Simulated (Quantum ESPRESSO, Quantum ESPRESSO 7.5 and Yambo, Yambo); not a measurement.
**BiTeBr (1T monolayer (Janus)): G0W0 with Yambo, start to end**

Aim: the G0W0 gap of BiTeBr (1T monolayer (Janus)) on PBE with spin-orbit coupling, step by step.

Program: Quantum ESPRESSO 7.5 and Yambo 5.3.0. Level of theory: PBE and many-body steps on it, plane waves. Results are calculated unless marked as measured.

## 1. The structure

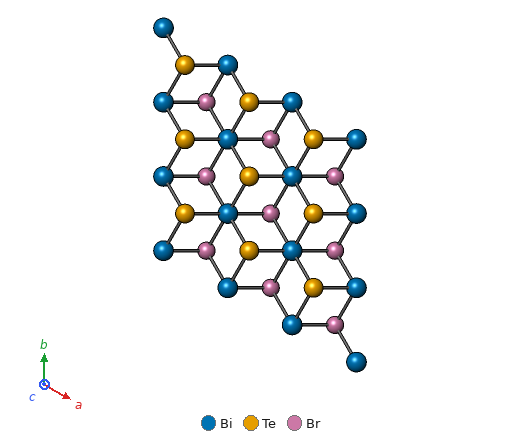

Start, viewed from above; bismuth blue, tellurium orange, bromine pink. 3×3×1 cells are drawn. Some periodic images of atoms are drawn too.

The cell holds 3 atoms: 1 Bi, 1 Te and 1 Br. Cell: a = 4.349 Å, b = 4.349 Å, c = 16.000 Å, α = 90.0°, β = 90.0°, γ = 120.0°. Vacuum lies along c.

The structure was relaxed with PBE. The runs that relaxed it are not among those shown.

## 2. Ground state

This step: Quantum ESPRESSO 7.5; DFT, PBE with spin-orbit coupling, plane waves, norm-conserving pseudopotentials.

The ground-state density comes first.

Input file pw.in:

```
&control
  calculation = 'scf'
  prefix = 'x'
  outdir = 'o'
  pseudo_dir = 'pseudo'
/
&system
  ibrav = 0
  nat = 3
  ntyp = 3
  ecutwfc = 88.0
  nbnd = 74
  force_symmorphic = .true.
  noncolin = .true.
  lspinorb = .true.
/
&electrons
  conv_thr = 1e-10
  electron_maxstep = 80
  mixing_beta = 0.5
/
ATOMIC_SPECIES
  Bi 208.98 Bi.upf
  Te 127.6 Te.upf
  Br 79.904 Br.upf
CELL_PARAMETERS angstrom
  4.3492585211 0.0000000002 0.0000000000
  -2.1746292607 3.7665683668 0.0000000000
  0.0000000000 0.0000000000 16.0000000000
ATOMIC_POSITIONS crystal
  Bi 0.0000000000 0.0000000000 0.5014237294
  Te 0.3333333333 0.6666666667 0.6107572703
  Br 0.6666666667 0.3333333333 0.3878190003
K_POINTS automatic
  9 9 1 0 0 0
```

Started as:

```console
> OMP_NUM_THREADS=1 mpirun -n 16 pw.x -nk 8 -in pw.in > pw.out
```

Output:

```text
Program PWSCF v.7.5 starts

     This program is part of the open-source Quantum ESPRESSO suite
     for quantum simulation of materials; please cite
         "P. Giannozzi et al., J. Phys.:Condens. Matter 21 395502 (2009);
         "P. Giannozzi et al., J. Phys.:Condens. Matter 29 465901 (2017);
         "P. Giannozzi et al., J. Chem. Phys. 152 154105 (2020);
     in publications or presentations arising from this work. More details at
     Message from routine setup:
     using ibrav=0 with symmetry is DISCOURAGED, use correct ibrav instead

     bravais-lattice index     =            0
     lattice parameter (alat)  =       8.2189  a.u.
     unit-cell volume          =    1768.7956 (a.u.)^3
     number of atoms/cell      =            3
     number of atomic types    =            3
     number of electrons       =        64.00
     number of Kohn-Sham states=           74
     kinetic-energy cutoff     =      88.0000  Ry
     charge density cutoff     =     352.0000  Ry
     scf convergence threshold =      1.0E-10
     mixing beta               =       0.5000
     number of iterations used =            8  plain     mixing
     Exchange-correlation= PBE
                           (   1   4   3   4   0   0   0)
     Non magnetic calculation with spin-orbit

     celldm(1)=   8.218907  celldm(2)=   0.000000  celldm(3)=   0.000000
     celldm(4)=   0.000000  celldm(5)=   0.000000  celldm(6)=   0.000000

     crystal axes: (cart. coord. in units of alat)
               a(1) = (   1.000000   0.000000   0.000000 )
               a(2) = (  -0.500000   0.866025   0.000000 )
               a(3) = (   0.000000   0.000000   3.678788 )

     reciprocal axes: (cart. coord. in units 2 pi/alat)
               b(1) = (  1.000000  0.577350 -0.000000 )
               b(2) = ( -0.000000  1.154701  0.000000 )
               b(3) = (  0.000000 -0.000000  0.271829 )
     Pseudo is Norm-conserving + core correction, Zval = 23.0
     Generated using ONCVPSP code by D. R. Hamann
     Using radial grid of 1562 points, 10 beta functions with:
     Pseudo is Norm-conserving + core correction, Zval = 24.0
     Generated using ONCVPSP code by D. R. Hamann
     Using radial grid of 1324 points, 10 beta functions with:
     Pseudo is Norm-conserving + core correction, Zval = 17.0
     Generated using ONCVPSP code by D. R. Hamann
     Using radial grid of 1110 points, 10 beta functions with:
     Bi               23.00   208.98000     Bi( 1.00)
     Te               24.00   127.60000     Te( 1.00)
     Br               17.00    79.90400     Br( 1.00)

      6 Sym. Ops. (no inversion) found

   Cartesian axes

     site n.     atom                  positions (alat units)
         1        Bi     tau(   1) = (   0.0000000   0.0000000   1.8446316  )
         2        Te     tau(   2) = (  -0.0000000   0.5773503   2.2468465  )
         3        Br     tau(   3) = (   0.5000000   0.2886751   1.4267039  )

     number of k points=    12
                       cart. coord. in units 2pi/alat
        k(    1) = (   0.0000000   0.0000000   0.0000000), wk =   0.0123457
        k(    2) = (  -0.0000000   0.1283001   0.0000000), wk =   0.0740741
        k(    3) = (  -0.0000000   0.2566001   0.0000000), wk =   0.0740741
        k(    4) = (  -0.0000000   0.3849002   0.0000000), wk =   0.0740741
        k(    5) = (  -0.0000000   0.5132002   0.0000000), wk =   0.0740741
        k(    6) = (   0.1111111   0.1924501   0.0000000), wk =   0.0740741
        k(    7) = (   0.1111111   0.3207501   0.0000000), wk =   0.1481481
        k(    8) = (   0.1111111   0.4490502   0.0000000), wk =   0.1481481
        k(    9) = (   0.1111111   0.5773503   0.0000000), wk =   0.0740741
        k(   10) = (   0.2222222   0.3849002   0.0000000), wk =   0.0740741
        k(   11) = (   0.2222222   0.5132002   0.0000000), wk =   0.1481481
        k(   12) = (   0.3333333   0.5773503   0.0000000), wk =   0.0246914

     Dense  grid:   197395 G-vectors     FFT dimensions: (  50,  50, 192)

     Initial potential from superposition of free atoms

     starting charge      63.9987, renormalised to      64.0000
     Starting wfcs are   70 randomized atomic wfcs +    4 random wfcs

     per-process dynamical memory:   201.9 Mb

     Self-consistent Calculation

     iteration #  1     ecut=    88.00 Ry     beta= 0.50

     Threshold (ethr) on eigenvalues was too large:
     Diagonalizing with lowered threshold

     total energy              =   -1298.00840408 Ry
     estimated scf accuracy    <       0.08895726 Ry

     iteration #  2     ecut=    88.00 Ry     beta= 0.50

     total energy              =   -1298.01574066 Ry
     estimated scf accuracy    <       0.09558569 Ry

     iteration #  3     ecut=    88.00 Ry     beta= 0.50

     total energy              =   -1298.03166181 Ry
     estimated scf accuracy    <       0.06497069 Ry

     iteration #  4     ecut=    88.00 Ry     beta= 0.50

     total energy              =   -1298.03895172 Ry
     estimated scf accuracy    <       0.00261389 Ry

     iteration #  5     ecut=    88.00 Ry     beta= 0.50

     total energy              =   -1298.03929839 Ry
     estimated scf accuracy    <       0.00014653 Ry

     iteration #  6     ecut=    88.00 Ry     beta= 0.50

     total energy              =   -1298.03930677 Ry
     estimated scf accuracy    <       0.00001613 Ry

     iteration #  7     ecut=    88.00 Ry     beta= 0.50

     total energy              =   -1298.03930967 Ry
     estimated scf accuracy    <       0.00000073 Ry

     iteration #  8     ecut=    88.00 Ry     beta= 0.50

     total energy              =   -1298.03930980 Ry
     estimated scf accuracy    <       0.00000002 Ry

     iteration #  9     ecut=    88.00 Ry     beta= 0.50

     total energy              =   -1298.03930980 Ry
     estimated scf accuracy    <          4.1E-09 Ry

     iteration # 10     ecut=    88.00 Ry     beta= 0.50

     total energy              =   -1298.03930980 Ry
     estimated scf accuracy    <          2.3E-10 Ry

     iteration # 11     ecut=    88.00 Ry     beta= 0.50

     End of self-consistent calculation

          k = 0.0000 0.0000 0.0000 ( 24667 PWs)   bands (ev):

  -158.8786-158.8786-152.8298-152.8298-115.6922-115.6922-109.4179-109.4179
  -105.9897-105.9897-105.9757-105.9757 -84.7853 -84.7853 -84.7837 -84.7837
   -60.9434 -60.9434 -60.9343 -60.9343 -59.8592 -59.8592 -59.8555 -59.8555
   -59.8476 -59.8476 -37.1498 -37.1498 -37.1327 -37.1327 -35.6890 -35.6890
   -35.6747 -35.6747 -35.6663 -35.6663 -24.4128 -24.4128 -24.4056 -24.4056
   -21.4313 -21.4313 -21.4193 -21.4193 -21.4179 -21.4179 -14.5530 -14.5530
   -12.0619 -12.0619  -8.5059  -8.5059  -2.6955  -2.6955  -1.9612  -1.9612
    -1.8593  -1.8593  -1.6301  -1.6301  -0.7366  -0.7366  -0.5470  -0.5470
     0.3160   0.3160   1.8744   1.8744   2.5679   2.5679   4.7352   4.7352
     5.3319   5.3319

          k =-0.0000 0.1283 0.0000 ( 24679 PWs)   bands (ev):

  -158.8786-158.8786-152.8298-152.8298-115.6922-115.6922-109.4179-109.4179
  -105.9897-105.9897-105.9757-105.9757 -84.7853 -84.7853 -84.7837 -84.7837
   -60.9434 -60.9434 -60.9343 -60.9343 -59.8592 -59.8592 -59.8555 -59.8555
   -59.8476 -59.8476 -37.1498 -37.1498 -37.1328 -37.1328 -35.6890 -35.6890
   -35.6749 -35.6749 -35.6663 -35.6663 -24.4124 -24.4124 -24.4058 -24.4056
[...]
5.4238   5.4490

          k =-0.0000 0.2566 0.0000 ( 24633 PWs)   bands (ev):

  -158.8786-158.8786-152.8298-152.8298-115.6922-115.6922-109.4179-109.4179
  -105.9897-105.9897-105.9757-105.9757 -84.7853 -84.7853 -84.7837 -84.7837
[...]
-35.6749 -35.6749 -35.6662 -35.6662 -24.4117 -24.4117 -24.4060 -24.4057
   -21.4307 -21.4298 -21.4214 -21.4212 -21.4161 -21.4161 -14.4213 -14.4168
   -11.7545 -11.7444  -8.8456  -8.8309  -3.4898  -3.3341  -2.8532  -2.8386
    -2.2824  -2.2700  -1.8948  -1.6231  -1.2868  -1.1619  -0.7134  -0.6927
     0.9925   1.2737   2.3897   2.6904   3.0929   3.0938   5.1801   5.1860
     5.6374   5.6389

          k =-0.0000 0.3849 0.0000 ( 24679 PWs)   bands (ev):

     [... further k-points ...]

     highest occupied, lowest unoccupied level (ev):    -0.5197    0.3160

!    total energy              =   -1298.03930980 Ry
     estimated scf accuracy    <          9.5E-11 Ry

     The total energy is the sum of the following terms:
     one-electron contribution =   -2942.57046677 Ry
     hartree contribution      =    1428.47898230 Ry
     xc contribution           =    -189.65626947 Ry
     ewald contribution        =     405.70844414 Ry

     convergence has been achieved in  11 iterations

     XML data file, charge density, pseudopotentials, collected wavefunctions

=------------------------------------------------------------------------------=
   JOB DONE.
=------------------------------------------------------------------------------=
```

Elapsed: 1.8 min, on 16 MPI ranks of Arm Neoverse V1, shared host; peak memory 5.6 GiB; 29 min of CPU time.

This step gave:

| Property | Result |
| --- | --- |
| total energy | -17660.7245 eV |
| gap | 0.8357 eV |
| k of the valence top | 0, 0.1111, 0 |
| k of the conduction bottom | 0, 0, 0 |
| least direct gap | 0.8629 eV |

The gap is indirect, with the least direct gap 0.03 eV higher.

## 3. Bands along the symmetry lines

Levels along a band path, at the cheap level, show where the edges lie and whether the meshes to come will hold them.

Input file pw.in:

```
&control
  calculation = 'bands'
  prefix = 'x'
  outdir = 'o'
  pseudo_dir = 'pseudo'
/
&system
  ibrav = 0
  nat = 3
  ntyp = 3
  ecutwfc = 88.0
  nbnd = 76
  force_symmorphic = .true.
  noncolin = .true.
  lspinorb = .true.
/
&electrons
  conv_thr = 1e-9
  electron_maxstep = 80
  diago_full_acc = .true.
  diago_thr_init = 5e-6
/
ATOMIC_SPECIES
  Bi 208.98 Bi.upf
  Te 127.6 Te.upf
  Br 79.904 Br.upf
CELL_PARAMETERS angstrom
  4.3492585211 0.0000000002 0.0000000000
  -2.1746292607 3.7665683668 0.0000000000
  0.0000000000 0.0000000000 16.0000000000
ATOMIC_POSITIONS crystal
  Bi 0.0000000000 0.0000000000 0.5014237294
  Te 0.3333333333 0.6666666667 0.6107572703
  Br 0.6666666667 0.3333333333 0.3878190003
K_POINTS crystal
  25
  0.00000000 0.00000000 0.00000000 1
  0.06250000 0.00000000 0.00000000 1
  0.12500000 0.00000000 0.00000000 1
  0.18750000 0.00000000 0.00000000 1
  0.25000000 0.00000000 0.00000000 1
  0.31250000 0.00000000 0.00000000 1
  0.37500000 0.00000000 0.00000000 1
  0.43750000 0.00000000 0.00000000 1
  0.50000000 0.00000000 0.00000000 1
  0.47916667 0.04166667 0.00000000 1
  0.45833333 0.08333333 0.00000000 1
  0.43750000 0.12500000 0.00000000 1
  0.41666666 0.16666666 0.00000000 1
  0.39583333 0.20833333 0.00000000 1
  0.37500000 0.25000000 0.00000000 1
  0.35416666 0.29166666 0.00000000 1
  0.33333333 0.33333333 0.00000000 1
  0.29166666 0.29166666 0.00000000 1
  0.25000000 0.25000000 0.00000000 1
  0.20833333 0.20833333 0.00000000 1
  0.16666666 0.16666666 0.00000000 1
  0.12500000 0.12500000 0.00000000 1
  0.08333333 0.08333333 0.00000000 1
  0.04166667 0.04166667 0.00000000 1
  0.00000000 0.00000000 0.00000000 1
```

Started as:

```console
> OMP_NUM_THREADS=1 mpirun -n 16 pw.x -nk 16 -in pw.in > pw.out
```

Output:

```text
[banner, memory and clock lines left out]
Program PWSCF v.7.5 starts

     Atomic positions and unit cell read from directory:
     o/x.save/

     Message from routine setup:
     using ibrav=0 with symmetry is DISCOURAGED, use correct ibrav instead

     G-vector sticks info

     bravais-lattice index     =            0
     lattice parameter (alat)  =       8.2189  a.u.
     unit-cell volume          =    1768.7956 (a.u.)^3
     number of atoms/cell      =            3
     number of atomic types    =            3
     number of electrons       =        64.00
     number of Kohn-Sham states=           76
     kinetic-energy cutoff     =      88.0000  Ry
     charge density cutoff     =     352.0000  Ry
     Exchange-correlation= PBE
                           (   1   4   3   4   0   0   0)
     Non magnetic calculation with spin-orbit

     celldm(1)=   8.218907  celldm(2)=   0.000000  celldm(3)=   0.000000
     celldm(4)=   0.000000  celldm(5)=   0.000000  celldm(6)=   0.000000

     crystal axes: (cart. coord. in units of alat)
               a(1) = (   1.000000   0.000000   0.000000 )
               a(2) = (  -0.500000   0.866025   0.000000 )
               a(3) = (   0.000000   0.000000   3.678788 )

     reciprocal axes: (cart. coord. in units 2 pi/alat)
               b(1) = (  1.000000  0.577350 -0.000000 )
               b(2) = ( -0.000000  1.154701  0.000000 )
               b(3) = (  0.000000 -0.000000  0.271829 )
     Pseudo is Norm-conserving + core correction, Zval = 23.0
     Generated using ONCVPSP code by D. R. Hamann
     Using radial grid of 1562 points, 10 beta functions with:
     Pseudo is Norm-conserving + core correction, Zval = 24.0
     Generated using ONCVPSP code by D. R. Hamann
     Using radial grid of 1324 points, 10 beta functions with:
     Pseudo is Norm-conserving + core correction, Zval = 17.0
     Generated using ONCVPSP code by D. R. Hamann
     Using radial grid of 1110 points, 10 beta functions with:
     Bi               23.00   208.98000     Bi( 1.00)
     Te               24.00   127.60000     Te( 1.00)
     Br               17.00    79.90400     Br( 1.00)

      6 Sym. Ops. (no inversion) found

   Cartesian axes

     site n.     atom                  positions (alat units)
         1        Bi     tau(   1) = (   0.0000000   0.0000000   1.8446316  )
         2        Te     tau(   2) = (  -0.0000000   0.5773503   2.2468465  )
         3        Br     tau(   3) = (   0.5000000   0.2886751   1.4267039  )

     number of k points=    25
                       cart. coord. in units 2pi/alat
        k(    1) = (   0.0000000   0.0000000   0.0000000), wk =   0.0400000
        k(    2) = (   0.0625000   0.0360844   0.0000000), wk =   0.0400000
        k(    3) = (   0.1250000   0.0721688   0.0000000), wk =   0.0400000
[...]
[... 13 further rows ...]
        k(   24) = (   0.0416667   0.0721688   0.0000000), wk =   0.0400000
        k(   25) = (   0.0000000   0.0000000   0.0000000), wk =   0.0400000

     Dense  grid:   197395 G-vectors     FFT dimensions: (  50,  50, 192)

     The potential is recalculated from file :
     o/x.save/charge-density

     Starting wfcs are   70 randomized atomic wfcs +    6 random wfcs

     Band Structure Calculation

     End of band structure calculation

          k = 0.0000 0.0000 0.0000 ( 24667 PWs)   bands (ev):

  -158.8787-158.8787-152.8299-152.8299-115.6923-115.6923-109.4180-109.4180
  -105.9898-105.9898-105.9758-105.9758 -84.7854 -84.7854 -84.7838 -84.7838
   -60.9433 -60.9433 -60.9342 -60.9342 -59.8591 -59.8591 -59.8554 -59.8554
   -59.8475 -59.8475 -37.1499 -37.1499 -37.1328 -37.1328 -35.6891 -35.6891
   -35.6748 -35.6748 -35.6664 -35.6664 -24.4128 -24.4128 -24.4057 -24.4057
[...]
5.3319   5.3319   6.1765   6.1765

          k = 0.0625 0.0361 0.0000 ( 24691 PWs)   bands (ev):

  -158.8787-158.8787-152.8299-152.8299-115.6923-115.6923-109.4180-109.4180
  -105.9898-105.9898-105.9758-105.9758 -84.7854 -84.7854 -84.7838 -84.7838
[...]
5.3600   5.3780   6.2759   6.2918

          k = 0.1250 0.0722 0.0000 ( 24659 PWs)   bands (ev):

  -158.8787-158.8787-152.8299-152.8299-115.6923-115.6923-109.4180-109.4180
  -105.9898-105.9898-105.9758-105.9758 -84.7854 -84.7854 -84.7838 -84.7838
[...]
5.4466   5.4723   6.2778   6.2858

[...]
k = 0.0417 0.0722 0.0000 ( 24697 PWs)   bands (ev):

  -158.8787-158.8787-152.8299-152.8299-115.6923-115.6923-109.4180-109.4180
  -105.9898-105.9898-105.9758-105.9758 -84.7854 -84.7854 -84.7838 -84.7838
[...]
5.3705   5.3907   6.3099   6.3244

          k = 0.0000 0.0000 0.0000 ( 24667 PWs)   bands (ev):

  -158.8787-158.8787-152.8299-152.8299-115.6923-115.6923-109.4180-109.4180
  -105.9898-105.9898-105.9758-105.9758 -84.7854 -84.7854 -84.7838 -84.7838
[...]
-1.8592  -1.8592  -1.6301  -1.6301  -0.7367  -0.7367  -0.5470  -0.5470
     0.3159   0.3159   1.8744   1.8744   2.5678   2.5678   4.7352   4.7352
     5.3319   5.3319   6.1765   6.1765

     XML data file, pseudopotentials, collected wavefunctions
```

It took 56 s on 16 MPI ranks; peak memory 7.6 GiB; 15 min of CPU time.

Numbers from this step:

```yaml
gap: 0.8109 eV
k_of_the_valence_top: 0.0833, 0.0833, 0
k_of_the_conduction_bottom: 0, 0, 0
least_direct_gap: 0.8630 eV
```

The gap is 0.811 eV, −0.025 eV from the run before at this level.

Electronic bands along the path, in eV, zero at the top of the highest filled band:

```csv
point,band 61,band 62,band 63,band 64,band 65,band 66,band 67,band 68
Γ,-0.24,-0.24,-0.05,-0.05,0.81,0.81,2.37,2.37
M,-0.98,-0.98,-0.67,-0.67,2.00,2.00,3.38,3.38
K,-1.10,-1.04,-0.59,-0.51,2.22,2.80,3.22,4.05
Γ,-0.24,-0.24,-0.05,-0.05,0.81,0.81,2.37,2.37
```

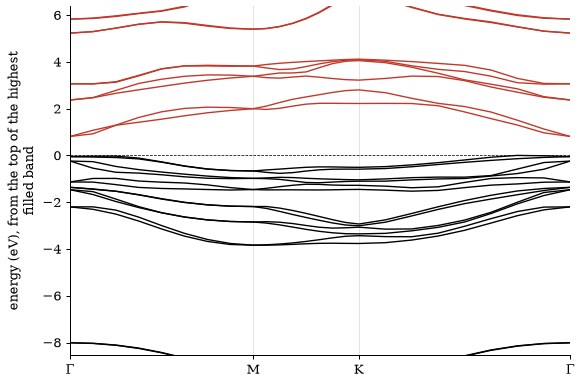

Electronic bands along the path; lines of filled and empty bands in two colours.

[end of part 1 of 3]

[Paths, hosts, dates, memory and timing lines, banners, echoed tables and standing remarks are left out of the program output.]

[Logs are printed without paths, hosts, clocks, repeated set-up lines and the standing remarks that a program may print on its own settings, such as how far it seeks lower states.]

[Runs of the session that timed out or met a known fault of the program may be left out.]

[Hosts, paths, dates, database ids (printed as entryN), source tags and the programs' standing remarks are cut or masked in the printed files.]
